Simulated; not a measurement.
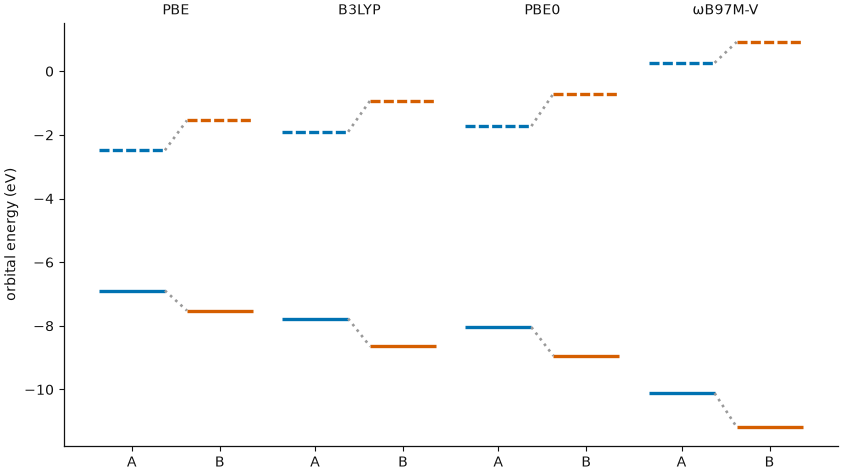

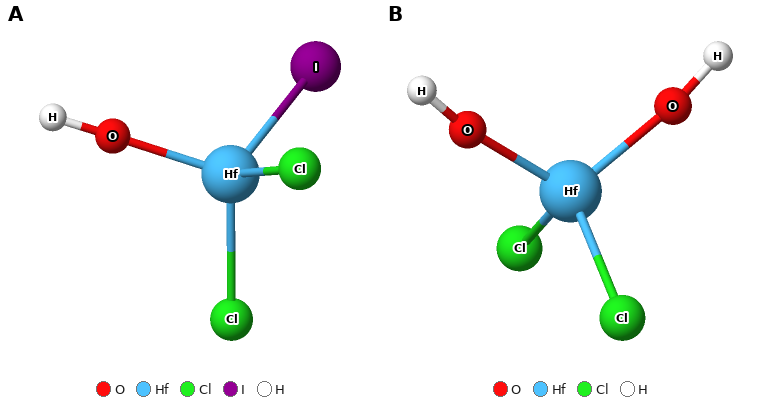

One change: A, HfHOICl₂ (SMILES [OH][Hf]([Cl])([Cl])[I]), becomes B, HfH₂O₂Cl₂ (SMILES [OH][Hf]([OH])([Cl])[Cl]). I on Hf is replaced by OH. HOMO (solid) and LUMO (dashed) computed in def2-TZVPP at PBE0-D4/def2-TZVP geometries, both minima by their frequencies, gas phase. Empty levels above zero depend strongly on the basis.

### What does the change do to HOMO and LUMO?

PBE: the HOMO falls by 0.63 eV, the LUMO rises by 0.94 eV, and the separation goes from 4.41 to 5.97 eV. B3LYP: the HOMO falls by 0.87 eV, the LUMO rises by 0.98 eV, and the separation goes from 5.87 to 7.73 eV. PBE0: the HOMO falls by 0.90 eV, the LUMO rises by 1.02 eV, and the separation goes from 6.32 to 8.24 eV. ωB97M-V: the HOMO falls by 1.06 eV, the LUMO rises by 0.65 eV, and the separation goes from 10.38 to 12.10 eV.

### Do the functionals agree on the effect?

They agree on the direction for both levels; the HOMO shift lies between −1.06 and −0.63 eV and the LUMO shift between 0.65 and 1.02 eV, while the separations themselves differ by up to 6.1 eV between functionals.

Known limits of this run: core potentials past krypton; spin-orbit coupling is left out, and with I and Hf it can shift these values.
